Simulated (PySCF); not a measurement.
# C4H12Pb: NMR shieldings

Wanted: NMR shieldings for C4H12Pb (`[CH3][Pb]([CH3])([CH3])[CH3]`).

Programs: PySCF 2.14.0, with routines of our own; each step states its level. All values are computed. Atoms count from 0.

### Step 1. The system as given

17 atoms, charge 0, multiplicity 1; geometry from: GFN2-xTB.

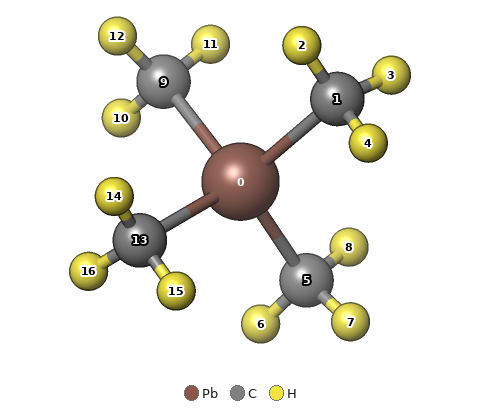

The starting geometry (lead brown, carbon grey, hydrogen yellow); sticks join atoms by distance alone.

### Step 2. Geometry optimisation at PBE0-D3(BJ)/def2-SVP

Job settings and geometry (Å):

```
{"job": {"xc": "PBE0", "basis": "def2-SVP", "d3": "d3bj", "grid": 1, "maxiter": 30, "shake": 0.03, "kind": "geom"}, "charge": 0, "multiplicity": 1}
Pb     0.064050    -0.075350     0.009610
C     -0.024480    -0.027640     2.289720
H     -1.086170     0.058410     2.624880
H      0.667560     0.829080     2.658230
H      0.418210    -0.956550     2.624860
C      2.161050     0.018410    -0.777150
H      2.203220    -0.120600    -1.843750
H      2.763580    -0.797650    -0.334140
H      2.646110     0.954460    -0.453780
C     -1.091950     1.876590    -0.720870
H     -0.992140     1.965340    -1.795140
H     -0.647090     2.758620    -0.248390
H     -2.220060     1.842500    -0.539040
C     -1.130730    -1.864090    -0.755820
H     -2.065970    -1.983860    -0.308310
H     -0.497010    -2.707460    -0.515690
H     -1.196730    -1.770830    -1.854970
```

Run with:

```
OMP_NUM_THREADS=1 python heavy_run.py task.json out
```

This one command runs all jobs of the session in turn.

The program printed:

```text
step   0  E = -352.13419486  max force = 0.045222
step   1  E = -352.14730799  max force = 0.009201
step   2  E = -352.14884037  max force = 0.006405
step   3  E = -352.14924959  max force = 0.002003
step   4  E = -352.14931350  max force = 0.000595
step   5  E = -352.14933250  max force = 0.000441
step   6  E = -352.14934716  max force = 0.000533
step   7  E = -352.14934926  max force = 0.000248
optimisation converged
```

It took 87 s on 1 thread of Arm Neoverse V1, shared host; peak memory 0.56 GiB.

Step by step:

```tsv
step	energy from step 0 (eV)	largest force component (eV/Å)
0	0.0000	2.3254
1	-0.3568	0.4731
2	-0.3985	0.3294
3	-0.4097	0.1030
4	-0.4114	0.0306
5	-0.4119	0.0227
6	-0.4123	0.0274
7	-0.4124	0.0128
```

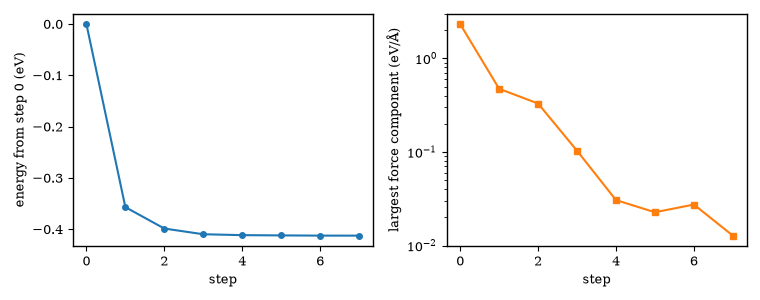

Energy and largest force along the relaxation.

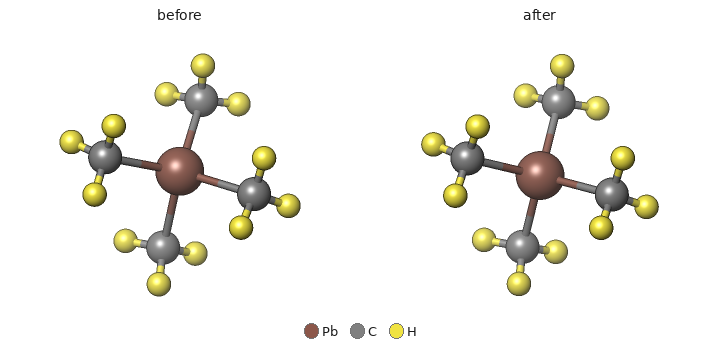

The geometry before (left) and after (right).

Close pairs (by a distance rule), those that changed most:

```tsv
bond	before (Å)	after (Å)	change (Å)
Pb0–C9	2.383	2.242	-0.141
C1–H3	1.161	1.099	-0.063
C13–H14	1.044	1.099	+0.055
C9–H12	1.143	1.099	-0.045
Pb0–C13	2.283	2.243	-0.040
Pb0–C1	2.282	2.243	-0.040
C5–H6	1.076	1.099	+0.022
C1–H2	1.117	1.099	-0.018
```

The next job starts from the end point, and lists it.

```tsv
at the end point	value
point group (found at 0.08 Å tolerance)	T
rotational constants (GHz, main isotopes)	2.255, 2.253, 2.247
dipole moment (D)	0.01
```

### Step 3. NMR shieldings: PBE/pcJ-1 Pb:dyall-v2z, spin-free

Job settings and geometry (Å):

```
{"job": {"xc": "PBE", "basis": {"default": "pcJ-1", "Pb": "dyall-v2z"}, "rel": "sf", "two": true, "kind": "hnmr"}, "charge": 0, "multiplicity": 1}
Pb    -0.005716     0.001622     0.002427
C      0.002043    -0.025486     2.244884
H     -1.026476     0.069702     2.618955
H      0.605357     0.812830     2.619055
H      0.433061    -0.972201     2.598336
C      2.108886     0.009324    -0.741040
H      2.114639    -0.096354    -1.834598
H      2.658744    -0.828869    -0.291309
H      2.594700     0.954707    -0.463124
C     -1.062514     1.841169    -0.724125
H     -0.943718     1.926714    -1.812941
H     -0.630674     2.726724    -0.238151
H     -2.130908     1.773361    -0.477868
C     -1.057093    -1.824269    -0.766414
H     -2.048612    -1.899918    -0.299235
H     -0.468151    -2.717801    -0.518105
H     -1.172117    -1.751876    -1.856495
```

Method: PBE/pcJ-1 Pb:dyall-v2z GIAO NMR shielding, X2C without spin-orbit coupling but with the spin-dependent field terms, Gaussian nuclei, gas phase.

The program printed:

```text
spin-free SCF
coarse grid: 59048 points
cycle   1  E = -21045.5689794744  dE = -1.148e+00  |g| = 2.583e+00  |ddm| = 3.280e+00
cycle   2  E = -21045.2906842580  dE =  2.783e-01  |g| = 1.377e+00  |ddm| = 1.876e+00
cycle   3  E = -21045.3505693082  dE = -5.989e-02  |g| = 1.416e+00  |ddm| = 2.228e+00
cycle   4  E = -21045.7331837518  dE = -3.826e-01  |g| = 1.208e-01  |ddm| = 1.008e+00
cycle   5  E = -21045.7362265491  dE = -3.043e-03  |g| = 6.638e-02  |ddm| = 1.400e-01
cycle   6  E = -21045.7364555511  dE = -2.290e-04  |g| = 7.874e-03  |ddm| = 2.520e-02
cycle   7  E = -21045.7364671685  dE = -1.162e-05  |g| = 1.820e-03  |ddm| = 1.322e-02
cycle   8  E = -21045.7364675863  dE = -4.177e-07  |g| = 9.939e-04  |ddm| = 2.753e-03
final grid: 124280 points
cycle   9  E = -21045.7292908516  dE = -4.814e-04  |g| = 1.264e-01  |ddm| = 3.579e-03
cycle  10  E = -21045.7292852410  dE =  5.611e-06  |g| = 5.051e-03  |ddm| = 7.918e-03
cycle  11  E = -21045.7292573123  dE =  2.793e-05  |g| = 1.121e-02  |ddm| = 1.775e-02
cycle  12  E = -21045.7292922349  dE = -3.492e-05  |g| = 5.077e-05  |ddm| = 1.227e-02
cycle  13  E = -21045.7292922354  dE = -5.239e-10  |g| = 1.514e-05  |ddm| = 6.582e-05
converged SCF energy = -21045.7292922354
two-component SCF
cycle   1  E = -21045.7292922370  dE = -2.105e+04  |FDS-SDF| = 1.514e-05
cycle   2  E = -21045.7292922369  dE =  1.273e-10  |FDS-SDF| = 2.839e-05
converged, E = -21045.7292922369

Field gradients (au) and densities at the nuclei (bohr^-3)
atom        Vxx        Vyy        Vzz        centre      nuclear mean
  0 Pb     0.0053     0.0097    -0.0150    2721437.492    2476782.952
  1 C     -0.0230    -0.0234     0.0464        126.057        126.055
  2 H     -0.1444    -0.1505     0.2949          0.474          0.474
  3 H     -0.1444    -0.1505     0.2950          0.474          0.474
  4 H     -0.1443    -0.1504     0.2948          0.474          0.474
  5 C     -0.0227    -0.0228     0.0455        126.057        126.055
  6 H     -0.1443    -0.1504     0.2947          0.474          0.474
  7 H     -0.1443    -0.1504     0.2946          0.474          0.474
  8 H     -0.1443    -0.1505     0.2948          0.474          0.474
  9 C     -0.0235    -0.0238     0.0472        126.057        126.055
 10 H     -0.1443    -0.1504     0.2948          0.474          0.474
 11 H     -0.1444    -0.1505     0.2948          0.474          0.474
 12 H     -0.1444    -0.1506     0.2950          0.474          0.474
 13 C     -0.0234    -0.0235     0.0468        126.057        126.055
 14 H     -0.1443    -0.1504     0.2947          0.474          0.474
 15 H     -0.1444    -0.1505     0.2948          0.474          0.474
 16 H     -0.1444    -0.1506     0.2950          0.474          0.474
without picture change
  0 Pb                          -0.0201                   7265628.557

Core orbital energies (eV)
atom   shell        mean    spread
  0 Pb 1s       -87757.004   0.000
  0 Pb 2s       -15692.514   0.000
  0 Pb 3s        -3767.034   0.000
  0 Pb 4s         -852.013   0.000
  0 Pb 5s         -142.484   0.000
  0 Pb 2p1/2    -13532.990   0.000
  0 Pb 2p3/2    -13532.990   0.000
  0 Pb 3p1/2     -3144.064   0.000
  0 Pb 3p3/2     -3144.064   0.000
  0 Pb 4p1/2      -646.468   0.000
  0 Pb 4p3/2      -646.467   0.000
  0 Pb 5p1/2       -85.252   0.000
  0 Pb 5p3/2       -85.252   0.000
  0 Pb 3d3/2     -2476.161   0.000
  0 Pb 3d5/2     -2476.159   0.002
  0 Pb 4d3/2      -399.817   0.000
  0 Pb 4d5/2      -399.815   0.000
  0 Pb 5d3/2       -20.420   0.001
  0 Pb 5d5/2       -20.291   0.191
  0 Pb 4f5/2      -131.583   0.000
  0 Pb 4f7/2      -131.581   0.002

Shielding tensors (ppm)
atom      isotropic    diamagn.    paramagn.     s11        s22        s33       span
  0 Pb    11022.71     8742.82     2279.89   11020.32   11021.96   11025.85       5.53
  1 C       179.76      251.02      -71.26     172.10     172.22     194.97      22.87
  2 H        30.96       30.53        0.43      24.61      27.77      40.50      15.88
  3 H        30.97       30.55        0.42      24.62      27.80      40.49      15.87
  4 H        30.97       30.55        0.42      24.62      27.80      40.48      15.86
  5 C       179.81      251.02      -71.21     172.09     172.33     195.01      22.93
  6 H        30.97       30.55        0.42      24.61      27.78      40.50      15.89
  7 H        30.97       30.56        0.42      24.63      27.81      40.49      15.87
  8 H        30.96       30.55        0.42      24.62      27.79      40.49      15.87
  9 C       179.78      251.04      -71.26     172.08     172.24     195.01      22.94
 10 H        30.96       30.54        0.42      24.60      27.79      40.48      15.88
 11 H        30.96       30.54        0.42      24.59      27.80      40.49      15.90
 12 H        30.95       30.53        0.42      24.60      27.79      40.48      15.88
 13 C       179.76      251.03      -71.27     172.06     172.22     195.00      22.93
 14 H        30.96       30.54        0.42      24.60      27.79      40.49      15.89
 15 H        30.96       30.54        0.42      24.60      27.80      40.48      15.88
 16 H        30.96       30.54        0.42      24.61      27.78      40.48      15.87
```

Run time: 3 min. Hardware: 1 thread of Arm Neoverse V1, shared host; peak memory 2.2 GiB.

### Step 4. NMR shieldings: PBE/pcJ-1 Pb:dyall-v2z, non-relativistic

Settings changed since step 3:

```diff
@@ -1,2 +1,2 @@
-{"job": {"xc": "PBE", "basis": {"default": "pcJ-1", "Pb": "dyall-v2z"}, "rel": "sf", "two": true, "kind": "hnmr"}, "charge": 0, "multiplicity": 1}
+{"job": {"xc": "PBE", "basis": {"default": "pcJ-1", "Pb": "dyall-v2z"}, "rel": "nr", "kind": "hnmr"}, "charge": 0, "multiplicity": 1}
 Pb    -0.005716     0.001622     0.002427
```

With the program's defaults for keys left out, this is: PBE/pcJ-1 Pb:dyall-v2z GIAO NMR shielding, non-relativistic, Gaussian nuclei, gas phase.

The program printed:

```text
non-relativistic SCF
coarse grid: 59048 points
cycle   1  E = -19682.7618285164  dE = -4.438e+03  |g| = 4.345e+01  |ddm| = 9.964e+00
cycle   2  E = -19681.6913340070  dE =  1.070e+00  |g| = 1.576e+01  |ddm| = 5.897e+00
cycle   3  E = -19681.9575835771  dE = -2.662e-01  |g| = 1.109e+01  |ddm| = 6.944e+00
cycle   4  E = -19686.1581649286  dE = -4.201e+00  |g| = 1.562e+00  |ddm| = 4.421e+00
cycle   5  E = -19686.3399656012  dE = -1.818e-01  |g| = 7.132e-01  |ddm| = 1.979e+00
cycle   6  E = -19686.4424252513  dE = -1.025e-01  |g| = 1.829e-01  |ddm| = 8.355e-01
cycle   7  E = -19686.4491044924  dE = -6.679e-03  |g| = 3.014e-02  |ddm| = 1.615e-01
cycle   8  E = -19686.4493041665  dE = -1.997e-04  |g| = 6.573e-03  |ddm| = 4.716e-02
cycle   9  E = -19686.4493184555  dE = -1.429e-05  |g| = 4.145e-04  |ddm| = 1.204e-02
cycle  10  E = -19686.4493184520  dE =  3.572e-09  |g| = 3.640e-04  |ddm| = 6.973e-04
final grid: 124280 points
cycle  11  E = -19686.4484156020  dE = -4.877e-07  |g| = 4.713e-03  |ddm| = 1.837e-03
cycle  12  E = -19686.4484151733  dE =  4.287e-07  |g| = 1.470e-03  |ddm| = 2.301e-03
cycle  13  E = -19686.4484142009  dE =  9.724e-07  |g| = 2.404e-03  |ddm| = 4.065e-03
cycle  14  E = -19686.4484157437  dE = -1.543e-06  |g| = 5.541e-05  |ddm| = 2.540e-03
cycle  15  E = -19686.4484157437  dE = -7.276e-11  |g| = 4.433e-06  |ddm| = 2.191e-05
converged SCF energy = -19686.4484157437
check of the scalar solution
cycle   1  E = -19686.4484157442  dE = -1.969e+04  |FDS-SDF| = 4.433e-06
cycle   2  E = -19686.4484157435  dE =  6.876e-10  |FDS-SDF| = 6.546e-06
converged, E = -19686.4484157435

Field gradients (au) and densities at the nuclei (bohr^-3)
atom        Vxx        Vyy        Vzz        centre      nuclear mean
  0 Pb     0.0039     0.0079    -0.0117     389900.076     387334.892
  1 C      0.0166     0.0170    -0.0336        125.450        125.448
  2 H     -0.1440    -0.1523     0.2963          0.473          0.473
  3 H     -0.1441    -0.1523     0.2963          0.473          0.473
  4 H     -0.1440    -0.1522     0.2962          0.473          0.473
  5 C      0.0171     0.0173    -0.0344        125.450        125.448
  6 H     -0.1439    -0.1522     0.2961          0.473          0.473
  7 H     -0.1439    -0.1521     0.2960          0.473          0.473
  8 H     -0.1440    -0.1522     0.2962          0.473          0.473
  9 C      0.0163     0.0167    -0.0330        125.450        125.448
 10 H     -0.1439    -0.1522     0.2962          0.473          0.473
 11 H     -0.1440    -0.1522     0.2962          0.473          0.473
 12 H     -0.1440    -0.1523     0.2964          0.473          0.473
 13 C      0.0166     0.0167    -0.0332        125.450        125.448
 14 H     -0.1439    -0.1522     0.2961          0.473          0.473
 15 H     -0.1440    -0.1522     0.2962          0.473          0.473
 16 H     -0.1440    -0.1523     0.2964          0.473          0.473

Core orbital energies (eV)
atom   shell        mean    spread
  0 Pb 1s       -78985.833   0.000
  0 Pb 2s       -13306.876   0.000
  0 Pb 3s        -3170.987   0.000
  0 Pb 4s         -700.770   0.000
  0 Pb 5s         -113.405   0.000
  0 Pb 2p       -12815.041   0.000
  0 Pb 3p        -2936.750   0.000
  0 Pb 4p         -597.913   0.001
  0 Pb 5p          -78.981   0.001
  0 Pb 3d        -2499.197   0.002
  0 Pb 4d         -407.944   0.003
  0 Pb 5d          -23.634   0.131
  0 Pb 4f         -150.653   0.003

Shielding tensors (ppm)
atom      isotropic    diamagn.    paramagn.     s11        s22        s33       span
  0 Pb     5482.25    10063.74    -4581.49    5480.17    5481.44    5485.15       4.98
  1 C       196.25      253.53      -57.28     194.95     196.83     196.97       2.02
  2 H        31.64       30.74        0.90      24.77      28.36      41.77      17.00
  3 H        31.65       30.75        0.89      24.78      28.39      41.77      16.98
  4 H        31.64       30.75        0.89      24.78      28.39      41.76      16.98
  5 C       196.27      253.52      -57.25     194.99     196.78     197.04       2.05
  6 H        31.64       30.75        0.89      24.77      28.38      41.78      17.00
  7 H        31.65       30.76        0.89      24.79      28.40      41.77      16.98
  8 H        31.64       30.75        0.89      24.78      28.38      41.77      16.99
  9 C       196.32      253.55      -57.23     195.00     196.90     197.07       2.06
 10 H        31.64       30.74        0.89      24.76      28.39      41.76      17.00
 11 H        31.64       30.74        0.90      24.75      28.40      41.77      17.02
 12 H        31.63       30.74        0.90      24.76      28.38      41.76      17.00
 13 C       196.28      253.54      -57.26     194.98     196.85     197.00       2.02
 14 H        31.64       30.74        0.90      24.76      28.39      41.77      17.00
 15 H        31.64       30.75        0.89      24.76      28.40      41.76      16.99
 16 H        31.64       30.74        0.89      24.77      28.38      41.76      16.99
```

Run time: 57 s. Hardware: 1 thread of Arm Neoverse V1, shared host; peak memory 1.9 GiB.

### Step 5. NMR shieldings: GIAO PBE/pcJ-1 Pb:def2-TZVP, core potentials from Rb on, else non-relativistic

Settings changed since step 4:

```diff
@@ -1,2 +1,2 @@
-{"job": {"xc": "PBE", "basis": {"default": "pcJ-1", "Pb": "dyall-v2z"}, "rel": "nr", "kind": "hnmr"}, "charge": 0, "multiplicity": 1}
+{"job": {"xc": "PBE", "basis": {"default": "pcJ-1", "Pb": "def2-TZVP"}, "rel": "ecp", "pop": false, "kind": "hnmr"}, "charge": 0, "multiplicity": 1}
 Pb    -0.005716     0.001622     0.002427
```

Method: GIAO PBE/pcJ-1 Pb:def2-TZVP NMR shielding, scalar-relativistic core potentials on the heavy atoms, no spin-orbit coupling, gas phase.

The program printed:

```text
coarse grid: 59048 points
cycle   1  E = -350.5539675708  dE = -3.051e+01  |g| = 2.681e+00  |ddm| = 1.088e+01
cycle   2  E = -314.9012004886  dE =  3.565e+01  |g| = 8.262e+00  |ddm| = 2.646e+01
cycle   3  E = -352.1121852232  dE = -3.721e+01  |g| = 8.318e-01  |ddm| = 2.587e+01
cycle   4  E = -352.0647042594  dE =  4.748e-02  |g| = 9.458e-01  |ddm| = 1.781e+00
cycle   5  E = -352.2788538306  dE = -2.141e-01  |g| = 4.854e-02  |ddm| = 7.575e-01
cycle   6  E = -352.2791897478  dE = -3.359e-04  |g| = 3.012e-02  |ddm| = 6.166e-02
cycle   7  E = -352.2793979387  dE = -2.082e-04  |g| = 1.133e-02  |ddm| = 3.876e-02
cycle   8  E = -352.2794324476  dE = -3.451e-05  |g| = 2.005e-03  |ddm| = 1.378e-02
cycle   9  E = -352.2794332786  dE = -8.310e-07  |g| = 6.572e-04  |ddm| = 2.773e-03
final grid: 124280 points
cycle  10  E = -352.2793913677  dE = -1.709e-08  |g| = 8.120e-04  |ddm| = 2.453e-03
cycle  11  E = -352.2793912384  dE =  1.292e-07  |g| = 1.087e-03  |ddm| = 1.695e-03
cycle  12  E = -352.2793914734  dE = -2.350e-07  |g| = 2.364e-04  |ddm| = 1.157e-03
cycle  13  E = -352.2793914875  dE = -1.411e-08  |g| = 9.960e-06  |ddm| = 2.272e-04
cycle  14  E = -352.2793914875  dE = -2.206e-11  |g| = 4.523e-06  |ddm| = 1.560e-05
converged SCF energy = -352.2793914875

GIAO shielding tensors (ppm)
atom      isotropic    diamagn.    paramagn.     s11        s22        s33       span
  0 Pb         nan         nan         nan        nan        nan        nan        nan
  1 C      179.645     253.520     -73.874    173.556    173.657    191.723     18.166
  2 H       30.939      30.775       0.164     25.122     28.179     39.516     14.394
  3 H       30.950      30.795       0.154     25.135     28.208     39.506     14.371
  4 H       30.943      30.793       0.150     25.127     28.206     39.496     14.369
  5 C      179.690     253.519     -73.829    173.541    173.770    191.758     18.217
  6 H       30.946      30.796       0.151     25.128     28.193     39.519     14.391
  7 H       30.953      30.805       0.148     25.139     28.214     39.506     14.368
  8 H       30.942      30.792       0.150     25.129     28.192     39.505     14.376
  9 C      179.654     253.537     -73.883    173.530    173.675    191.756     18.227
 10 H       30.936      30.786       0.150     25.114     28.198     39.497     14.384
 11 H       30.938      30.785       0.153     25.105     28.208     39.501     14.396
 12 H       30.932      30.775       0.157     25.109     28.191     39.496     14.388
 13 C      179.645     253.529     -73.884    173.523    173.672    191.740     18.218
 14 H       30.941      30.783       0.158     25.118     28.198     39.507     14.390
 15 H       30.939      30.792       0.146     25.115     28.209     39.492     14.377
 16 H       30.935      30.784       0.150     25.121     28.189     39.494     14.373
```

Wall time 55 s (1 thread of Arm Neoverse V1, shared host); peak memory 1.8 GiB.

An atom whose core is replaced by a potential has no meaningful shielding, so its row holds no numbers.

### Step 6. Shieldings side by side

```tsv
run	Pb0	C9	C13	C1	C5	H15	H12	time
step 3, PBE/pcJ-1 Pb:dyall-v2z, spin-free with spin-dependent field terms	11022.7	179.8	179.8	179.8	179.8	31.0	31.0	3 min
step 4, PBE/pcJ-1 Pb:dyall-v2z, non-relativistic	5482.3	196.3	196.3	196.3	196.3	31.6	31.6	57 s
step 5, GIAO PBE/pcJ-1 Pb:def2-TZVP, core potentials from Rb on, else non-relativistic	–	179.7	179.6	179.6	179.7	30.9	30.9	55 s
```

### Step 7. Results

```
                                                                                           quantity                                                     value
                                                                                        point group                                                         T
                                                               rotational constants (main isotopes)                                      2.25, 2.25, 2.25 GHz
             shieldings (step 3, PBE/pcJ-1 Pb:dyall-v2z, spin-free with spin-dependent field terms)  Pb0 11022.7, C1 179.8, C5 179.8, C9 179.8, C13 179.8 ppm
                                      shieldings (step 4, PBE/pcJ-1 Pb:dyall-v2z, non-relativistic)   Pb0 5482.3, C1 196.3, C5 196.3, C9 196.3, C13 196.3 ppm
shieldings (step 5, GIAO PBE/pcJ-1 Pb:def2-TZVP, core potentials from Rb on, else non-relativistic)               C1 179.6, C5 179.7, C9 179.7, C13 179.6 ppm
```

**Reading.** The start was shaken at random, so part of the energy gained undoes that. Over 7 steps the energy fell by 0.412 eV; of the close pairs, Pb0–C9 changed most, 2.383 to 2.242 Å. No frequency check was run at this level, so the end point may be a saddle. The steps not marked spin–orbit leave spin-orbit coupling out. Pb0 moves most between the runs, by 5540 ppm; the labels say what changes from run to run. No run holds spin-orbit coupling, which is large for shieldings at and beside heavy atoms.
